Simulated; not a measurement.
Geometry relaxation of BNH₅OF

BNH₅OF, computed with RKS PBE/6-31G*.

The input holds or restrains some coordinates. It belongs to a series of runs on one base structure; here: pulled along the bonds that form and break, towards end A.

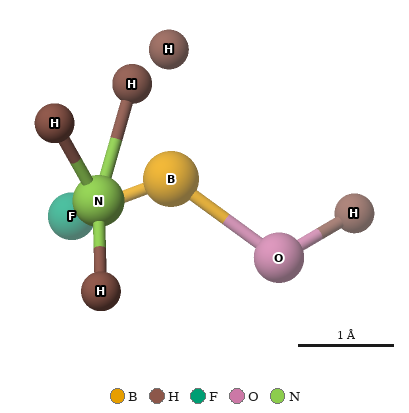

Fig. 1: The structure as given in the input (ball-and-stick view, seen at a tilt). Bond lengths as drawn: B–F 1.32 Å, B–O 1.41 Å, H–N 1.06 to 1.30 Å and H–O 1.01 Å.

Input file
```yaml
crystal:
  periodic: [false, false, false]
  atoms:
    - { symbol: B, position_ang: [0.0, 0.0, 0.0] }
    - { symbol: H, position_ang: [0.0, 0.0, 1.54] }
    - { symbol: F, position_ang: [1.1431, 0.0, -0.66] }
    - { symbol: O, position_ang: [-1.2211, 0.0, -0.705] }
    - { symbol: H, position_ang: [-1.7308, -0.8467, -0.4965] }
    - { symbol: "N", position_ang: [0.0829, 1.7537, 0.5833] }
    - { symbol: H, position_ang: [0.4765, 1.9752, 1.5423] }
    - { symbol: H, position_ang: [-0.2631, 2.537, -0.0414] }
    - { symbol: H, position_ang: [0.0424, 0.8968, 1.5631] }
basis:
  gaussian: { orbitals: "6-31G*" }
hamiltonian:
  xc: pbe
relax:
  f_tol: 0.15
  max_steps: 25
  restrain:
    - { distance: [0, 5], at: 2.75, k: 30.0 }
    - { distance: [8, 1], at: 1.86, k: 30.0 }
    - { distance: [0, 1], at: 1.19, k: 30.0 }
    - { distance: [8, 5], at: 1.06, k: 30.0 }
```

Hardware: 1 thread of AMD EPYC (Zen 3), 32 GiB of memory available, shared host.

Run as:
```bash
dft run input.yaml --threads 1 --pin off --max-ram 2048MiB --backend cpu --events-out ev --progress --plain --runs-dir out
```

The program's output
```
The last accepted step is kept in [file] (removed where the run ends without a failure and the disk answers)
Engine: dft, x86_64-unknown-linux-gnu
Functional definition: PBE
  parameter kappa = 0.804
  parameter beta = 0.06672455060314922
  exchange = pbe_x(kappa = kappa, mu = beta*pi^2/3)
  correlation = pbe_c(beta = beta)
816 factors; their error is unknown
mean field evaluation 1: about -6990.2451 eV, gradient 7.8e1 eV
mean field evaluation 2: about -6927.3165 eV, gradient 1.6e2 eV
mean field evaluation 4: about -7001.0352 eV, gradient 1.5e1 eV
mean field evaluation 8: about -7001.4492 eV, gradient 2.0e-1 eV
mean field evaluation 16: about -7001.4058 eV, gradient 1.7e-3 eV
mean field -7001.40582517 eV, -257.2969183516 hartree, gradient 5.6e-5 eV, S^2 0.000000; 0 other end points of the search recorded, 0 dependent functions left out
the calculation of the forces begins
reference -7001.40584679 eV, -257.2969191463 hartree; 17, 17 occupied and 53, 53 virtual orbitals, 816 factors
relax step   1: F+E_penalty+E_count = -7001.40582517 eV  Δ(F+E_penalty+E_count) = +0.000e0 eV  max|allowed force component| = 5.248e0 eV/Å  E_restraint = 28.74623267 eV  max|allowed force component, restraints' pulls added| = 3.272e1 eV/Å  Δτ_max = 0.0000 Å  (28 SCF iters, accepted)
  distance B 0 - N 5 = 1.8500 Å
  distance H 8 - H 1 = 0.8981 Å
  distance B 0 - H 1 = 1.5400 Å
  distance H 8 - N 5 = 1.3023 Å
these checks for a lower state are left out or cut short: starts, cluster_reference, orbital_swaps, neighbouring_geometries, increment
816 factors; their error is unknown
mean field -7001.50592544 eV, -257.3005969689 hartree, gradient 1.3e-5 eV, S^2 0.000000; 0 other end points of the search recorded, 0 dependent functions left out
[... from here on the field's lines of each further geometry are left out, up to the last ...]
relax step   2: F+E_penalty+E_count = -7001.50592544 eV  Δ(F+E_penalty+E_count) = -1.001e-1 eV  max|allowed force component| = 4.099e0 eV/Å  E_restraint = 14.06130400 eV  max|allowed force component, restraints' pulls added| = 2.128e1 eV/Å  Δτ_max = 0.1948 Å  (34 SCF iters, accepted)
relax step   3: F+E_penalty+E_count = -7002.23951500 eV  Δ(F+E_penalty+E_count) = -7.336e-1 eV  max|allowed force component| = 5.327e0 eV/Å  E_restraint = 4.12002490 eV  max|allowed force component, restraints' pulls added| = 1.030e1 eV/Å  Δτ_max = 0.1948 Å  (33 SCF iters, accepted)
relax step   4: F+E_penalty+E_count = -7003.75125991 eV  Δ(F+E_penalty+E_count) = -1.512e0 eV  max|allowed force component| = 3.612e0 eV/Å  E_restraint = 0.39484076 eV  max|allowed force component, restraints' pulls added| = 3.612e0 eV/Å  Δτ_max = 0.1996 Å  (34 SCF iters, accepted)
relax step   5: F+E_penalty+E_count = -7004.91752984 eV  Δ(F+E_penalty+E_count) = -1.166e0 eV  max|allowed force component| = 4.194e0 eV/Å  E_restraint = 0.03874207 eV  max|allowed force component, restraints' pulls added| = 4.318e0 eV/Å  Δτ_max = 0.1927 Å  (32 SCF iters, accepted)
relax step   6: F+E_penalty+E_count = -7005.65710958 eV  Δ(F+E_penalty+E_count) = -7.396e-1 eV  max|allowed force component| = 1.282e0 eV/Å  E_restraint = 0.01962412 eV  max|allowed force component, restraints' pulls added| = 8.414e-1 eV/Å  Δτ_max = 0.2000 Å  (34 SCF iters, accepted)
relax step   7: F+E_penalty+E_count = -7005.89396475 eV  Δ(F+E_penalty+E_count) = -2.369e-1 eV  max|allowed force component| = 9.332e-1 eV/Å  E_restraint = 0.01489903 eV  max|allowed force component, restraints' pulls added| = 8.897e-1 eV/Å  Δτ_max = 0.2000 Å  (34 SCF iters, accepted)
relax step   8: F+E_penalty+E_count = -7005.88514251 eV  Δ(F+E_penalty+E_count) = +8.822e-3 eV  max|allowed force component| = 1.461e0 eV/Å  E_restraint = 0.01789932 eV  max|allowed force component, restraints' pulls added| = 1.539e0 eV/Å  Δτ_max = 0.1946 Å  (27 SCF iters, rejected (line search))
relax step   9: F+E_penalty+E_count = -7005.94028462 eV  Δ(F+E_penalty+E_count) = -4.632e-2 eV  max|allowed force component| = 7.210e-1 eV/Å  E_restraint = 0.01010497 eV  max|allowed force component, restraints' pulls added| = 5.534e-1 eV/Å  Δτ_max = 0.0973 Å  (26 SCF iters, accepted)
relax step  10: F+E_penalty+E_count = -7005.96476908 eV  Δ(F+E_penalty+E_count) = -2.448e-2 eV  max|allowed force component| = 7.823e-1 eV/Å  E_restraint = 0.00871088 eV  max|allowed force component, restraints' pulls added| = 2.045e-1 eV/Å  Δτ_max = 0.0999 Å  (27 SCF iters, accepted)
relax step  11: F+E_penalty+E_count = -7005.98236406 eV  Δ(F+E_penalty+E_count) = -1.759e-2 eV  max|allowed force component| = 8.134e-1 eV/Å  E_restraint = 0.00778792 eV  max|allowed force component, restraints' pulls added| = 1.343e-1 eV/Å  Δτ_max = 0.1500 Å  (26 SCF iters, accepted)
relax step  12: F+E_penalty+E_count = -7005.97780240 eV  Δ(F+E_penalty+E_count) = +4.562e-3 eV  max|allowed force component| = 8.309e-1 eV/Å  E_restraint = 0.00829247 eV  max|allowed force component, restraints' pulls added| = 8.030e-1 eV/Å  Δτ_max = 0.1984 Å  (26 SCF iters, rejected (line search))
relax step  13: F+E_penalty+E_count = -7005.98948213 eV  Δ(F+E_penalty+E_count) = -7.118e-3 eV  max|allowed force component| = 8.017e-1 eV/Å  E_restraint = 0.00798234 eV  max|allowed force component, restraints' pulls added| = 2.303e-1 eV/Å  Δτ_max = 0.0980 Å  (28 SCF iters, accepted)
relax step  14: F+E_penalty+E_count = -7005.99154986 eV  Δ(F+E_penalty+E_count) = -2.068e-3 eV  max|allowed force component| = 7.666e-1 eV/Å  E_restraint = 0.00798455 eV  max|allowed force component, restraints' pulls added| = 3.261e-1 eV/Å  Δτ_max = 0.0971 Å  (28 SCF iters, accepted)
the calculation of the forces begins
reference -7005.99426017 eV, -257.4655402276 hartree; 17, 17 occupied and 53, 53 virtual orbitals, 816 factors
relax step  15: F+E_penalty+E_count = -7005.99423788 eV  Δ(F+E_penalty+E_count) = -2.688e-3 eV  max|allowed force component| = 8.298e-1 eV/Å  E_restraint = 0.00779205 eV  max|allowed force component, restraints' pulls added| = 1.466e-1 eV/Å  Δτ_max = 0.1500 Å  (26 SCF iters, accepted)
  distance B 0 - N 5 = 2.7523 Å
  distance H 8 - H 1 = 1.8718 Å
  distance B 0 - H 1 = 1.1991 Å
  distance H 8 - N 5 = 1.0429 Å
816 factors; their error is unknown
mean field evaluation 128: about -7005.4598 eV, gradient 1.6e1 eV
```

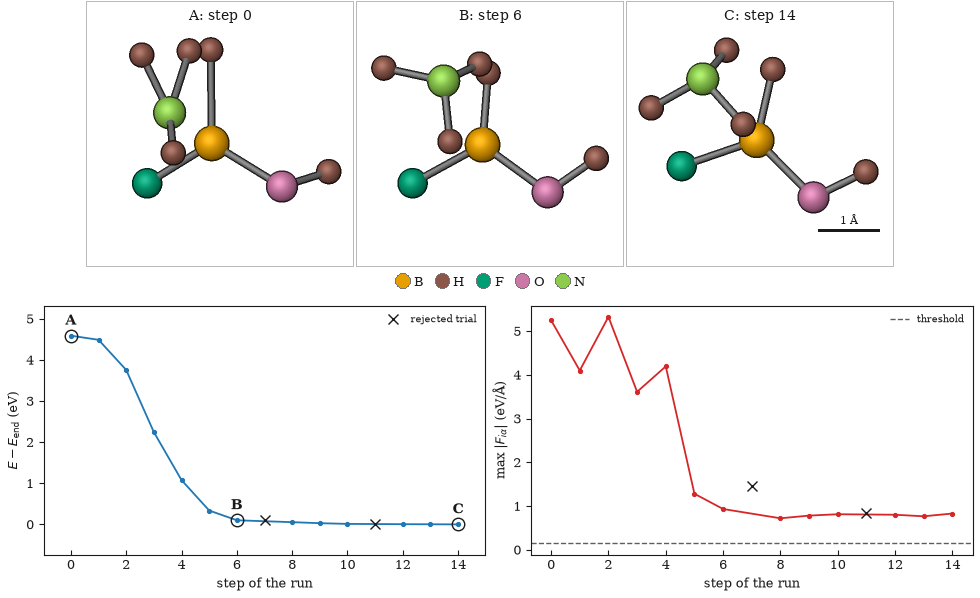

Fig. 2: Frames of the restrained relaxation (ball-and-stick view, seen at a tilt) above the curves, on which the letters mark them (the first geometry is step 0 here and step 1 in the log).

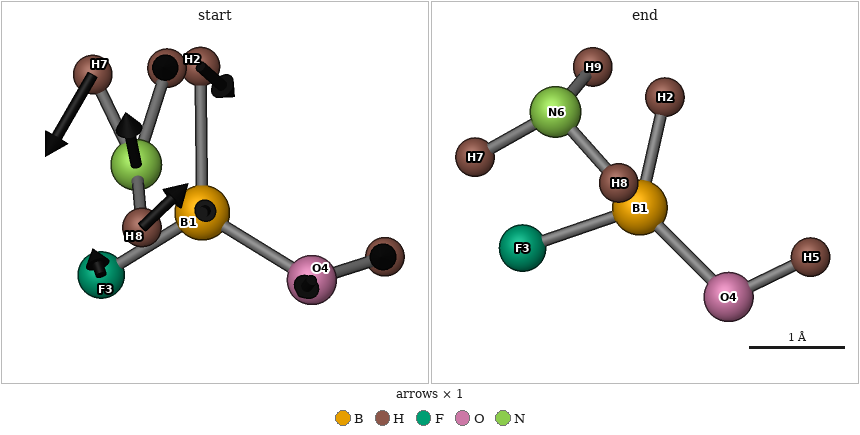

Fig. 3: Before (left) and after (right) the restrained relaxation, at one scale (ball-and-stick view, seen at a tilt). The black arrows give the displacements, at true length. After 14 geometry steps the energy has fallen by 4.588 eV. Largest force component: 5.2 eV/Å at the start, 0.83 eV/Å at the end. The line search rejected the trial steps at points 7, 11 (counted from 0) and went back. The largest move after the best rigid fit is that of H7, 1.01 Å. By element the largest moves are H 1.01 Å, N 0.75 Å, O 0.41 Å, F 0.33 Å, B 0.29 Å. Among the contacts that change: B1–H2 1.540 → 1.199 Å, N6–H9 1.302 → 1.043 Å, B1–O4 1.410 → 1.365 Å, O4–H5 1.010 → 0.972 Å. New bonds form: B1–H2 (1.54 → 1.20 Å). Among the angles that change: H8–N6–H9 156.9° → 105.8°, H7–N6–H9 57.9° → 105.1°, H7–N6–H8 120.0° → 105.7°. (Atoms are counted from 1 in the order of the input.)

```
mean field -7005.99423788 eV, -257.4655394086 hartree, gradient 2.1e-5 eV, S^2 0.000000; 1 other end points of the search recorded, 0 dependent functions left out
the calculation of the forces begins
reference -7005.99426017 eV, -257.4655402276 hartree; 17, 17 occupied and 53, 53 virtual orbitals, 816 factors
Total energy: -7005.99426017 eV, -257.4655402276 hartree
Atom 0 at     0.037151    -0.282755     0.025539 Å, force     0.055868    -0.045451    -0.158319 eV/Å
Atom 1 at    -0.191693    -0.563845     1.168538 Å, force    -0.038424    -0.351040     0.137909 eV/Å
Atom 2 at     1.306958    -0.096755    -0.360040 Å, force     0.026706    -0.048554    -0.070400 eV/Å
Atom 3 at    -0.930992    -0.246254    -0.936038 Å, force     0.134651     0.094484    -0.082741 eV/Å
Atom 4 at    -1.803881    -0.426366    -0.547027 Å, force    -0.146646    -0.063534     0.039734 eV/Å
Atom 5 at    -0.010478     2.208189     1.195230 Å, force    -0.065010    -0.429017     0.232123 eV/Å
Atom 6 at     0.909522     2.230203     0.740187 Å, force     0.009278    -0.004156    -0.011619 eV/Å
Atom 7 at    -0.698939     2.240605     0.432812 Å, force     0.005222     0.017460     0.022291 eV/Å
Atom 8 at    -0.087748     1.252978     1.606599 Å, force     0.018355     0.829808    -0.108978 eV/Å
Dipole moment:    -0.365305    -0.258508    -0.023676 e Å
```

Trajectory as extended XYZ (Å, eV, eV/Å), 12 of the 15 frames kept, from step=1 to step=15
```
9
Properties=species:S:1:pos:R:3:forces:R:3 step=1 energy=-7001.40582
B     0.0000    0.0000    0.0000   -0.3935   5.2476   0.7838
H     0.0000    0.0000    1.5400    0.2121  -2.7901  -0.1653
F     1.1431    0.0000   -0.6600    1.2806  -1.9402  -0.3960
O    -1.2211    0.0000   -0.7050   -0.3290  -2.4407   1.4863
H    -1.7308   -0.8467   -0.4965    0.4886   1.1645  -0.4817
N     0.0829    1.7537    0.5833    0.3668   0.1551  -0.4643
H     0.4765    1.9752    1.5423    1.1215   1.9811  -1.5862
H    -0.2631    2.5370   -0.0414   -0.1117  -0.5001   1.6600
H     0.0424    0.8968    1.5631   -2.6354  -0.8773  -0.8365
9
Properties=species:S:1:pos:R:3:forces:R:3 step=2 energy=-7001.50593
B    -0.0011   -0.1108    0.0179   -0.1624   3.3300   1.3647
H    -0.0049   -0.1781    1.4612    0.1631  -1.5893  -1.6449
F     1.1474   -0.0217   -0.6577    0.4942  -1.4036  -0.0081
O    -1.2183   -0.0192   -0.6886    0.3478  -1.6355   0.8760
H    -1.7340   -0.8442   -0.5014    0.0106   0.6374  -0.1423
N     0.0898    1.8676    0.6389    1.1894  -3.0506   1.3235
H     0.4986    2.0154    1.5500    2.4576   4.0994  -0.0674
H    -0.2692    2.5554   -0.0293   -0.9493   0.2261   1.4178
H     0.0217    1.0517    1.5348   -3.5509  -0.6137  -3.1194
9
Properties=species:S:1:pos:R:3:forces:R:3 step=4 energy=-7003.75126
B    -0.0068   -0.3898    0.0321    0.5802   3.2039  -1.5293
H     0.0248   -0.4865    1.2330   -0.0004  -1.2690  -0.0206
F     1.1416   -0.0857   -0.6457   -0.6193  -1.2057   0.6019
O    -1.1833   -0.0855   -0.6890    1.0589  -1.5066   0.5148
H    -1.7694   -0.8374   -0.4904   -0.7765   0.1596   0.0989
N     0.1190    2.0864    0.8038    0.9517  -2.8771   2.6494
H     0.6595    2.2455    1.6282    1.9092   3.6120  -0.5148
H    -0.2988    2.5608    0.0228   -0.4108   0.3112   0.6349
H    -0.1565    1.3083    1.4309   -2.6931  -0.4285  -2.4352
9
Properties=species:S:1:pos:R:3:forces:R:3 step=5 energy=-7004.91753
B     0.0061   -0.3759   -0.0001    0.2945   1.3508  -1.1221
H     0.0320   -0.5867    1.1867   -0.0743  -0.6916  -0.0653
F     1.1688   -0.1875   -0.6659   -0.4329  -0.4009   0.4123
O    -1.1581   -0.1712   -0.7485    0.4963  -1.1852   0.5720
H    -1.8164   -0.8413   -0.4482   -0.0653   0.6102   0.0289
N     0.1138    2.1815    0.9490   -4.1936  -3.8491  -1.8679
H     0.7510    2.4124    1.5987    3.3254   2.5573   1.9612
H    -0.2847    2.6052    0.0793    0.8456  -0.3821   1.6453
H    -0.2827    1.2795    1.3748   -0.1958   1.9907  -1.5643
9
Properties=species:S:1:pos:R:3:forces:R:3 step=6 energy=-7005.65711
B     0.0673   -0.3177   -0.0404    0.2096  -0.0877  -1.0276
H     0.0361   -0.5355    1.1378    0.1158  -0.3937   0.1479
F     1.2470   -0.3284   -0.7139   -0.6177   0.2256   0.5276
O    -1.0861   -0.2206   -0.8041    0.2838  -0.4892   0.4121
H    -1.8163   -0.6817   -0.3325    0.1208   0.4749  -0.0863
N    -0.0449    2.2015    1.0690   -0.9826  -0.9891   1.0521
H     0.8547    2.4049    1.4927    0.1383   0.1205  -0.6177
H    -0.3029    2.5119    0.1356    0.4385  -0.1431   0.1254
H    -0.4249    1.2816    1.3815    0.2934   1.2817  -0.5336
9
Properties=species:S:1:pos:R:3:forces:R:3 step=7 energy=-7005.89397
B     0.0816   -0.2975   -0.0313    0.3941  -0.2757  -0.9332
H     0.0525   -0.5464    1.1410    0.0222  -0.3143   0.1421
F     1.2909   -0.2335   -0.6557   -0.8897   0.1258   0.3878
O    -1.0571   -0.2470   -0.8147    0.6024  -0.0728   0.3750
H    -1.8298   -0.4924   -0.2694   -0.0346   0.1208  -0.0530
N    -0.1372    2.1950    1.1210   -0.0946   0.1772   0.5003
H     0.8590    2.3128    1.3427   -0.1671  -0.1912  -0.1910
H    -0.2977    2.3876    0.1321    0.0212  -0.1548  -0.0918
H    -0.4323    1.2374    1.3599    0.1461   0.5850  -0.1362
9
Properties=species:S:1:pos:R:3:forces:R:3 step=9 energy=-7005.94028
B     0.0849   -0.3059   -0.0173    0.2226  -0.1868  -0.7114
H     0.0239   -0.5948    1.1439    0.0588  -0.2873   0.1802
F     1.2950   -0.1925   -0.6112   -0.5534   0.0206   0.2489
O    -1.0312   -0.2330   -0.8185    0.3055   0.0071   0.2394
H    -1.8349   -0.4064   -0.2890    0.0525   0.0326  -0.0747
N    -0.1507    2.1914    1.1260   -0.0182  -0.0923   0.3993
H     0.8588    2.3345    1.2655   -0.1467  -0.0993  -0.1508
H    -0.3566    2.3102    0.1296    0.0210  -0.1157   0.0074
H    -0.3594    1.2126    1.3967    0.0580   0.7210  -0.1384
9
Properties=species:S:1:pos:R:3:forces:R:3 step=10 energy=-7005.96477
B     0.0839   -0.3025   -0.0098    0.1045  -0.1050  -0.4397
H     0.0031   -0.5947    1.1496    0.0224  -0.3299   0.1661
F     1.2975   -0.1760   -0.5728   -0.2045   0.0125   0.0885
O    -1.0091   -0.2075   -0.8314    0.1252  -0.0192   0.1038
H    -1.8290   -0.3812   -0.3294    0.0252   0.0200  -0.0428
N    -0.1427    2.1925    1.1401    0.0174  -0.2425   0.2645
H     0.8798    2.3146    1.1699   -0.1603  -0.0709  -0.0919
H    -0.4258    2.2522    0.1545    0.0165  -0.0474   0.0718
H    -0.3278    1.2187    1.4551    0.0536   0.7823  -0.1203
9
Properties=species:S:1:pos:R:3:forces:R:3 step=11 energy=-7005.98236
B     0.0864   -0.2967    0.0027    0.0377  -0.0882  -0.2926
H    -0.0302   -0.5884    1.1590    0.0130  -0.3439   0.1618
F     1.3118   -0.1714   -0.5243   -0.0161   0.0185   0.0325
O    -0.9760   -0.1952   -0.8515    0.0013   0.0072  -0.0199
H    -1.8175   -0.3522   -0.3828    0.0090  -0.0103  -0.0068
N    -0.1195    2.1953    1.1605   -0.0168  -0.3778   0.1479
H     0.8999    2.2650    1.0297   -0.1343  -0.0268  -0.0412
H    -0.5354    2.2303    0.2194    0.0499   0.0078   0.1093
H    -0.2895    1.2294    1.5129    0.0563   0.8134  -0.0910
9
Properties=species:S:1:pos:R:3:forces:R:3 step=12 energy=-7005.97780 accepted=F
B     0.0792   -0.2958    0.0150   -0.0123   0.2137  -0.2262
H    -0.0804   -0.5650    1.1723   -0.0043  -0.4607   0.1047
F     1.3230   -0.1258   -0.4553   -0.0048  -0.0779  -0.0002
O    -0.9482   -0.1888   -0.8813    0.0220  -0.1025  -0.0122
H    -1.8060   -0.3794   -0.4566    0.0203  -0.0021   0.0020
N    -0.0640    2.1968    1.1782    0.1375  -0.3393  -0.4403
H     0.9332    2.1717    0.8578   -0.8030  -0.0532   0.1899
H    -0.6475    2.2476    0.3129    0.4556  -0.0088   0.5266
H    -0.2593    1.2547    1.5828    0.1890   0.8309  -0.1443
9
Properties=species:S:1:pos:R:3:forces:R:3 step=14 energy=-7005.99155
B     0.0690   -0.2951    0.0166    0.0622   0.2766  -0.3344
H    -0.0952   -0.5651    1.1720   -0.0132  -0.4773   0.1193
F     1.3165   -0.1051   -0.4440   -0.1036  -0.1143   0.0270
O    -0.9540   -0.1946   -0.8879    0.0458  -0.1328   0.0847
H    -1.8096   -0.4015   -0.4639    0.0406   0.0157  -0.0321
N    -0.0591    2.1987    1.1776    0.1013  -0.3214   0.0188
H     0.9242    2.1789    0.8571   -0.2790  -0.0142   0.0892
H    -0.6265    2.2451    0.3181    0.0648   0.0011   0.1339
H    -0.2354    1.2547    1.5803    0.0810   0.7666  -0.1064
9
Properties=species:S:1:pos:R:3:forces:R:3 step=15 energy=-7005.99424
B     0.0372   -0.2828    0.0255    0.0559  -0.0455  -0.1583
H    -0.1917   -0.5638    1.1685   -0.0384  -0.3510   0.1379
F     1.3070   -0.0968   -0.3600    0.0267  -0.0486  -0.0704
O    -0.9310   -0.2463   -0.9360    0.1347   0.0945  -0.0827
H    -1.8039   -0.4264   -0.5470   -0.1466  -0.0635   0.0397
N    -0.0105    2.2082    1.1952   -0.0650  -0.4290   0.2321
H     0.9095    2.2302    0.7402    0.0093  -0.0042  -0.0116
H    -0.6989    2.2406    0.4328    0.0052   0.0175   0.0223
H    -0.0877    1.2530    1.6066    0.0184   0.8298  -0.1090
```

Key numbers

- outcome: converged under the restraints of the input
- total energy: −7005.9943 eV
- mean-field energy: −7005.9943 eV
- largest force (length of the vector) at the end, held atoms and coordinates included: 0.837 eV/Å
- wall time: 30 s
- peak memory: 0.16 GiB
